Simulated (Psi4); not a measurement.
Molecular dynamics, with input and output: C3H10Si (part 1 of 2)

- system: C3H10Si, SMILES C[SiH](C)C
- method: SVWN-RPA/6-31+G*, RKS (Psi4 1.11)

The geometry comes from this level: PBE0-D4/def2-TZVP.

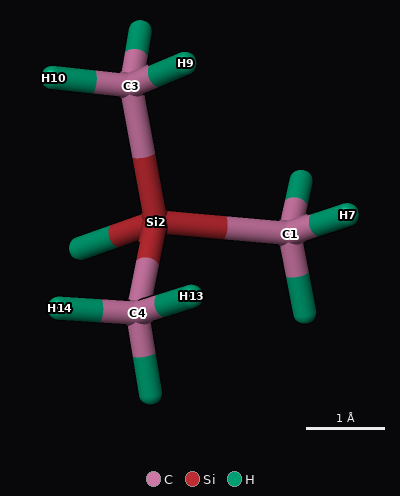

*The input geometry (stick view, seen at a tilt; atoms are numbered from 1 in the order of the input).*

Bond lengths as drawn: C–H 1.09 Å, C–Si 1.87 Å and H–Si 1.49 Å.

### Input file (run.py)
```python
import numpy as np
from ase.calculators.psi4 import Psi4
from ase import Atoms
from ase import units
from ase.md.velocitydistribution import MaxwellBoltzmannDistribution, Stationary
from ase.md.verlet import VelocityVerlet

a = Atoms(['C', 'Si', 'C', 'C', 'H', 'H', 'H', 'H', 'H', 'H', 'H', 'H', 'H', 'H'], positions=[
    [-0.956800, 1.082600, -1.038400],
    [-0.338800, -0.014600, 0.348900],
    [1.239400, 0.684100, 1.077800],
    [-0.051300, -1.756700, -0.277600],
    [-1.888100, 0.697200, -1.460900],
    [-1.145900, 2.098700, -0.683100],
    [-0.221600, 1.141300, -1.845900],
    [-1.379500, -0.059300, 1.420400],
    [2.029000, 0.733500, 0.322800],
    [1.601800, 0.063500, 1.901200],
    [1.081800, 1.694100, 1.464300],
    [-0.968800, -2.184000, -0.689800],
    [0.706900, -1.767300, -1.065700],
    [0.291900, -2.413100, 0.526000],
])
calc = Psi4(atoms=a, method='svwn', basis='6-31+G*', memory='1600MB', num_threads=1, charge=0, multiplicity=1, label='psi4-calc', reference='rks')
a.calc = calc

MaxwellBoltzmannDistribution(a, temperature_K=600.0, rng=np.random.default_rng(310))
Stationary(a)
dyn = VelocityVerlet(a, 0.5 * units.fs)
def show():
    ep, ek = a.get_potential_energy(), a.get_kinetic_energy()
    print(f'step {dyn.nsteps:3d}  Epot {ep:14.6f}  Ekin {ek:9.6f}  Etot {ep + ek:14.6f} eV  T {a.get_temperature():7.1f} K')
dyn.attach(show)
dyn.run(15)
```

Run on 1 thread of AMD EPYC (Zen 5), 32 GiB of memory available, shared host.

Run as:
```bash
python run.py
```

### Log
```
gradient() will perform analytic gradient computation.

   => Loading Basis Set <=

    Name: 6-31+G*
    Role: ORBITAL
    Keyword: BASIS

         ---------------------------------------------------------
                                   SCF
                              RKS Reference
                        1 Threads,   1525 MiB Core
         ---------------------------------------------------------

  ==> Geometry <==

    Molecular point group: c1
    Full point group: C1

    Geometry (in Angstrom), charge = 0, multiplicity = 1:

       Center              X                  Y                   Z               Mass
    ------------   -----------------  -----------------  -----------------  -----------------
         C           -0.843037914345     1.081563837295    -1.121773813291    12.000000000000
         SI          -0.257997005341    -0.011919130698     0.267019209686    27.976926534650
         C            1.350134225853     0.734472964547     0.991711845585    12.000000000000
         C            0.039946169724    -1.771214707229    -0.405176920646    12.000000000000
         H           -1.716193735974     0.580965559524    -1.597300719438     1.007825032230
         H           -1.176484483064     2.052151828078    -0.778924490682     1.007825032230
         H           -0.245547361222     1.129260203468    -2.019530549690     1.007825032230
         H           -1.377644587423    -0.058808423473     1.308427113075     1.007825032230
         H            2.220825843962     0.467502972339     0.307502648226     1.007825032230
         H            1.664568553323     0.250952567178     1.969084470713     1.007825032230
         H            1.210352630936     1.782790279258     1.282324299975     1.007825032230
         H           -0.951714623161    -2.301041228499    -0.543936211300     1.007825032230
         H            0.623055491839    -1.717156911056    -1.391984473112     1.007825032230
         H            0.397162167000    -2.389434285281     0.424960918204     1.007825032230

  Running in c1 symmetry.

  Rotational constants: A =      0.17823  B =      0.16885  C =      0.10320 [cm^-1]
  Rotational constants: A =   5343.21724  B =   5061.89631  C =   3093.86846 [MHz]
  Nuclear repulsion =  173.160683326515255

  Charge       = 0
  Multiplicity = 1
  Electrons    = 42
  Nalpha       = 21
  Nbeta        = 21

  ==> Algorithm <==

  SCF Algorithm Type is DF.
  DIIS enabled.
  MOM disabled.
  Fractional occupation disabled.
  Guess Type is SAD.
  Energy threshold   = 1.00e-08
  Density threshold  = 1.00e-08
  Integral threshold = 1.00e-12

  ==> Primary Basis <==

  Basis Set: 6-31+G*
    Blend: 6-31+G*
    Number of shells: 54
    Number of basis functions: 100
    Number of Cartesian functions: 100
    Spherical Harmonics?: false
    Max angular momentum: 2

  ==> DFT Potential <==

   => LibXC <=

    Version 7.1.2

   => Composite Functional: SVWN <=

    Slater exchange
    Vosko, Wilk & Nusair (VWN5_RPA)

    Deriv               =              1
    GGA                 =          FALSE
    Meta                =          FALSE

    Exchange Hybrid     =          FALSE
    MP2 Hybrid          =          FALSE

   => Exchange Functionals <=

    1.0000         XC_LDA_X

   => Correlation Functionals <=

    1.0000   XC_LDA_C_VWN_RPA

   => LibXC Density Thresholds  <==

    XC_LDA_C_VWN_RPA:  1.00E-15
    XC_LDA_X:  1.00E-15

   => Molecular Quadrature <=

    Radial Scheme          =       TREUTLER
    Pruning Scheme         =           NONE
    Nuclear Scheme         =       TREUTLER

    Blocking Scheme        =         OCTREE
    BS radius alpha        =              1
    Pruning alpha          =              1
    Radial Points          =             75
    Spherical Points       =            302
    Total Points           =         301363
    Total Blocks           =           2249
    Max Points             =            256
    Max Functions          =             99
    Weights Tolerance      =       1.00E-15

   => Loading Basis Set <=

    Name: (6-31+G* AUX)
    Role: JKFIT
    Keyword: DF_BASIS_SCF

  ==> Integral Setup <==

  DFHelper Memory: AOs need 0.058 GiB; user supplied 0.932 GiB.
  SCF_SUBTYPE=INCORE selected. In-core MEM_DF algorithm will be used.
  Using in-core AOs.

  ==> MemDFJK: Density-Fitted J/K Matrices <==

    J tasked:                   Yes
    K tasked:                    No
    wK tasked:                   No
    Memory [MiB]:               954
    Algorithm:                 Core
    Schwarz Cutoff:           1E-12
    Mask sparsity (%):       0.2400
    Fitting Condition:        1E-10

   => Auxiliary Basis Set <=

  Basis Set: (6-31+G* AUX)
    Blend: HEAVY-AUG-CC-PVDZ-JKFIT
    Number of shells: 214
    Number of basis functions: 703
    Number of Cartesian functions: 703
    Spherical Harmonics?: false
    Max angular momentum: 3

  Cached 100.0% of DFT collocation blocks in 0.185 [GiB].

  Minimum eigenvalue in the overlap matrix is 5.3683662033E-04.
  Reciprocal condition number of the overlap matrix is 5.5997698363E-05.
    Using symmetric orthogonalization.

  ==> Pre-Iterations <==

  SCF Guess: Superposition of Atomic Densities via on-the-fly atomic UHF (no occupation information).

   -------------------------
    Irrep   Nso     Nmo
   -------------------------
     A        100     100
   -------------------------
    Total     100     100
   -------------------------

  ==> Iterations <==

                           Total Energy        Delta E     RMS |[F,P]|

   @DF-RKS iter SAD:  -407.50550897780647   -4.07506e+02   0.00000e+00
   @DF-RKS iter   1:  -407.29549963943805    2.10009e-01   1.39326e-02 ADIIS/DIIS
   @DF-RKS iter   2:  -405.53184024587307    1.76366e+00   2.00479e-02 ADIIS/DIIS
   @DF-RKS iter   3:  -408.28787964902938   -2.75604e+00   1.54555e-03 ADIIS/DIIS
   @DF-RKS iter   4:  -408.29942274998223   -1.15431e-02   1.01597e-03 ADIIS/DIIS
   @DF-RKS iter   5:  -408.30614420990219   -6.72146e-03   1.27422e-04 ADIIS/DIIS
   @DF-RKS iter   6:  -408.30619715428332   -5.29444e-05   8.58452e-05 DIIS
   @DF-RKS iter   7:  -408.30623747085065   -4.03166e-05   1.84748e-05 DIIS
   @DF-RKS iter   8:  -408.30623946488600   -1.99404e-06   4.15999e-06 DIIS
   @DF-RKS iter   9:  -408.30623957738504   -1.12499e-07   4.81772e-07 DIIS
   @DF-RKS iter  10:  -408.30623957878845   -1.40341e-09   1.86642e-07 DIIS
   @DF-RKS iter  11:  -408.30623957895847   -1.70019e-10   7.25738e-08 DIIS
   @DF-RKS iter  12:  -408.30623957898740   -2.89333e-11   1.33574e-08 DIIS
   @DF-RKS iter  13:  -408.30623957898717    2.27374e-13   2.21260e-09 DIIS
  Energy and wave function converged.

  ==> Post-Iterations <==

   Electrons on quadrature grid:
      Ntotal   =   42.0000464604 ; deviation = 4.646e-05

    Orbital Energies [Eh]
    ---------------------

    Doubly Occupied:

       1A    -65.137627     2A     -9.802838     3A     -9.799843
       4A     -9.787656     5A     -5.028245     6A     -3.469452
       7A     -3.469073     8A     -3.468937     9A     -0.658684
      10A     -0.626845    11A     -0.621162    12A     -0.444817
      13A     -0.402957    14A     -0.385948    15A     -0.380539
      16A     -0.364015    17A     -0.352269    18A     -0.336882
      19A     -0.289589    20A     -0.281469    21A     -0.279475

    Virtual:

      22A     -0.031823    23A     -0.013278    24A     -0.011671
      25A      0.001054    26A      0.031743    27A      0.035199
      28A      0.036724    29A      0.037531    30A      0.041933
      31A      0.056440    32A      0.062728    33A      0.064504
      34A      0.070513    35A      0.078815    36A      0.081049
      37A      0.088078    38A      0.103615    39A      0.108881
      40A      0.118756    41A      0.134554    42A      0.139717
      43A      0.148282    44A      0.172255    45A      0.183182
      46A      0.191510    47A      0.215540    48A      0.259952
      49A      0.292355    50A      0.316104    51A      0.319659
      52A      0.375213    53A      0.379208    54A      0.410165
      55A      0.470504    56A      0.478796    57A      0.587941
      58A      0.593169    59A      0.634764    60A      0.691126
      61A      0.708860    62A      0.716029    63A      0.721782
      64A      0.735380    65A      0.739657    66A      0.760492
      67A      0.811955    68A      0.847801    69A      0.878548
      70A      0.888922    71A      0.906764    72A      0.944385
      73A      0.956756    74A      0.976168    75A      1.048748
      76A      1.056848    77A      1.086779    78A      1.117805
      79A      1.183960    80A      1.206263    81A      1.312904
      82A      1.589541    83A      1.621784    84A      1.631843
      85A      1.696250    86A      1.717304    87A      1.746558
      88A      2.006949    89A      2.100595    90A      2.125244
      91A      2.146493    92A      2.156882    93A      2.180258
      94A      2.191606    95A      2.208494    96A      2.217965
      97A      2.976480    98A      4.114022    99A      4.117809
     100A      4.155493

    Final Occupation by Irrep:
              A
    DOCC [    21 ]
    NA   [    21 ]
    NB   [    21 ]

  @DF-RKS Final Energy:  -408.30623957898717

   => Energetics <=

    Nuclear Repulsion Energy =            173.1606833265152545
    One-Electron Energy =                -905.1778690275177723
    Two-Electron Energy =                 362.9325618448457362
    DFT Exchange-Correlation Energy =     -39.2216157228303786
    Empirical Dispersion Energy =           0.0000000000000000
    VV10 Nonlocal Energy =                  0.0000000000000000
    Total Energy =                       -408.3062395789871744

Computation Completed

Properties will be evaluated at   0.000000,   0.000000,   0.000000 [a0]

Properties computed using the SCF density matrix

 Multipole Moments:

 ------------------------------------------------------------------------------------
     Multipole            Electronic (a.u.)      Nuclear  (a.u.)        Total (a.u.)
 ------------------------------------------------------------------------------------

 L = 1.  Multiply by 2.5417464519 to convert [e a0] to [Debye]
 Dipole X            :         -0.5215311            0.6022117            0.0806806
 Dipole Y            :          0.1377515           -0.1903950           -0.0526435
 Dipole Z            :          0.8245571           -0.9685629           -0.1440058
 Magnitude           :                                                    0.1732581

 ------------------------------------------------------------------------------------

	total time  =          6 seconds =       0.10 minutes

         ------------------------------------------------------------
                                   SCF GRAD
         ------------------------------------------------------------

  ==> Geometry <==

    Molecular point group: c1
    Full point group: C1

    Geometry (in Angstrom), charge = 0, multiplicity = 1:

       Center              X                  Y                   Z               Mass
    ------------   -----------------  -----------------  -----------------  -----------------
         C           -0.843037914345     1.081563837295    -1.121773813291    12.000000000000
         SI          -0.257997005341    -0.011919130698     0.267019209686    27.976926534650
         C            1.350134225853     0.734472964547     0.991711845585    12.000000000000
         C            0.039946169724    -1.771214707229    -0.405176920646    12.000000000000
         H           -1.716193735974     0.580965559524    -1.597300719438     1.007825032230
         H           -1.176484483064     2.052151828078    -0.778924490682     1.007825032230
         H           -0.245547361222     1.129260203468    -2.019530549690     1.007825032230
         H           -1.377644587423    -0.058808423473     1.308427113075     1.007825032230
         H            2.220825843962     0.467502972339     0.307502648226     1.007825032230
         H            1.664568553323     0.250952567178     1.969084470713     1.007825032230
         H            1.210352630936     1.782790279258     1.282324299975     1.007825032230
         H           -0.951714623161    -2.301041228499    -0.543936211300     1.007825032230
         H            0.623055491839    -1.717156911056    -1.391984473112     1.007825032230
         H            0.397162167000    -2.389434285281     0.424960918204     1.007825032230

  Nuclear repulsion =  173.160683326515255

  ==> Basis Set <==

  Basis Set: 6-31+G*
    Blend: 6-31+G*
    Number of shells: 54
    Number of basis functions: 100
    Number of Cartesian functions: 100
    Spherical Harmonics?: false
    Max angular momentum: 2

  ==> DFJKGrad: Density-Fitted SCF Gradients <==

    Gradient:                    1
    J tasked:                  Yes
    K tasked:                   No
    wK tasked:                  No
    Integrals threads:           1
    Memory [MiB]:             1144
    Schwarz Cutoff:          1E-12
    Fitting Condition:       1E-10

   => Auxiliary Basis Set <=

  Basis Set: (6-31+G* AUX)
    Blend: HEAVY-AUG-CC-PVDZ-JKFIT
    Number of shells: 214
    Number of basis functions: 703
    Number of Cartesian functions: 703
    Spherical Harmonics?: false
    Max angular momentum: 3

  ==> DFT Potential <==

   => LibXC <=

    Version 7.1.2

   => Composite Functional: SVWN <=

    Slater exchange
    Vosko, Wilk & Nusair (VWN5_RPA)

    Deriv               =              1
    GGA                 =          FALSE
    Meta                =          FALSE

    Exchange Hybrid     =          FALSE
    MP2 Hybrid          =          FALSE

   => Exchange Functionals <=

    1.0000         XC_LDA_X

   => Correlation Functionals <=

    1.0000   XC_LDA_C_VWN_RPA

   => LibXC Density Thresholds  <==

    XC_LDA_C_VWN_RPA:  1.00E-15
    XC_LDA_X:  1.00E-15

   => Molecular Quadrature <=

    Radial Scheme          =       TREUTLER
    Pruning Scheme         =           NONE
    Nuclear Scheme         =       TREUTLER

    Blocking Scheme        =         OCTREE
    BS radius alpha        =              1
    Pruning alpha          =              1
    Radial Points          =             75
    Spherical Points       =            302
    Total Points           =         301363
    Total Blocks           =           2249
    Max Points             =            256
    Max Functions          =             99
    Weights Tolerance      =       1.00E-15

  -Total Gradient:
     Atom            X                  Y                   Z
    ------   -----------------  -----------------  -----------------
       1        0.021170763582     0.023501390245     0.006128491280
       2       -0.010621456717     0.002541580045    -0.000895975952
       3       -0.006568459113     0.033458278387    -0.011865266202
       4        0.022735861032    -0.008076600880     0.007175206102
       5        0.006659576253    -0.001286419139    -0.010569720776
       6        0.000807777376    -0.013806551991    -0.000849420766
       7       -0.023210520820    -0.008929141730     0.005184748308
       8       -0.006922031543    -0.000417189730     0.003839372576
       9        0.015434605067    -0.017464721689    -0.007447351478
      10        0.009254014745    -0.001529450004     0.012614442711
      11       -0.005810378693    -0.007112332693     0.010742101814
      12       -0.009539850585    -0.014013086161     0.010188440484
      13        0.008375835761     0.010148599171    -0.026768226107
      14       -0.021807906347     0.002941744799     0.002520490228

	total time  =          1 seconds =       0.02 minutes
```

### Standard output
```
step   0  Epot  -11111.068633  Ekin  0.914525  Etot  -11110.154108 eV  T   505.4 K
step   1  Epot  -11111.057003  Ekin  0.903204  Etot  -11110.153799 eV  T   499.1 K
step   2  Epot  -11111.016735  Ekin  0.863497  Etot  -11110.153238 eV  T   477.2 K
step   3  Epot  -11110.956271  Ekin  0.803668  Etot  -11110.152603 eV  T   444.1 K
step   4  Epot  -11110.886010  Ekin  0.733899  Etot  -11110.152111 eV  T   405.5 K
step   5  Epot  -11110.814986  Ekin  0.663131  Etot  -11110.151855 eV  T   366.4 K
step   6  Epot  -11110.749113  Ekin  0.597325  Etot  -11110.151788 eV  T   330.1 K
step   7  Epot  -11110.691281  Ekin  0.539483  Etot  -11110.151798 eV  T   298.1 K
step   8  Epot  -11110.642547  Ekin  0.490753  Etot  -11110.151794 eV  T   271.2 K
step   9  Epot  -11110.603349  Ekin  0.451598  Etot  -11110.151751 eV  T   249.6 K
step  10  Epot  -11110.574071  Ekin  0.422377  Etot  -11110.151694 eV  T   233.4 K
step  11  Epot  -11110.554995  Ekin  0.403335  Etot  -11110.151660 eV  T   222.9 K
step  12  Epot  -11110.546076  Ekin  0.394418  Etot  -11110.151658 eV  T   218.0 K
step  13  Epot  -11110.547006  Ekin  0.395343  Etot  -11110.151662 eV  T   218.5 K
step  14  Epot  -11110.557674  Ekin  0.406038  Etot  -11110.151635 eV  T   224.4 K
step  15  Epot  -11110.578701  Ekin  0.427131  Etot  -11110.151570 eV  T   236.0 K
```

### Trajectory as extended XYZ (Å, eV, eV/Å), 16 frames, from step=0 to step=15
```
14
Properties=species:S:1:pos:R:3:forces:R:3 step=0 energy=-11111.06872
C    -0.9568    1.0826   -1.0384    0.1418  -0.2466   0.3113
Si   -0.3388   -0.0146    0.3489    0.1556   0.0083  -0.1620
C     1.2394    0.6841    1.0778   -0.3537  -0.1589  -0.1655
C    -0.0513   -1.7567   -0.2776   -0.0606   0.3922   0.1402
H    -1.8881    0.6972   -1.4609   -0.3175  -0.1348  -0.1404
H    -1.1459    2.0987   -0.6831   -0.0630   0.3436   0.1252
H    -0.2216    1.1413   -1.8459    0.2569   0.0134  -0.2685
H    -1.3795   -0.0593    1.4204   -0.1414  -0.0061   0.1459
H     2.0290    0.7335    0.3228    0.2622   0.0130  -0.2652
H     1.6018    0.0635    1.9012    0.1191  -0.2131   0.2793
H     1.0818    1.6941    1.4643   -0.0582   0.3443   0.1309
H    -0.9688   -2.1840   -0.6898   -0.3160  -0.1419  -0.1395
H     0.7069   -1.7673   -1.0657    0.2580   0.0076  -0.2666
H     0.2919   -2.4131    0.5260    0.1159  -0.2197   0.2764
```

The Psi4 run behind this (14 atoms in its input) took 2 min of wall time on one thread of AMD EPYC 9R45 (Zen 5). The machine was shared with other jobs.
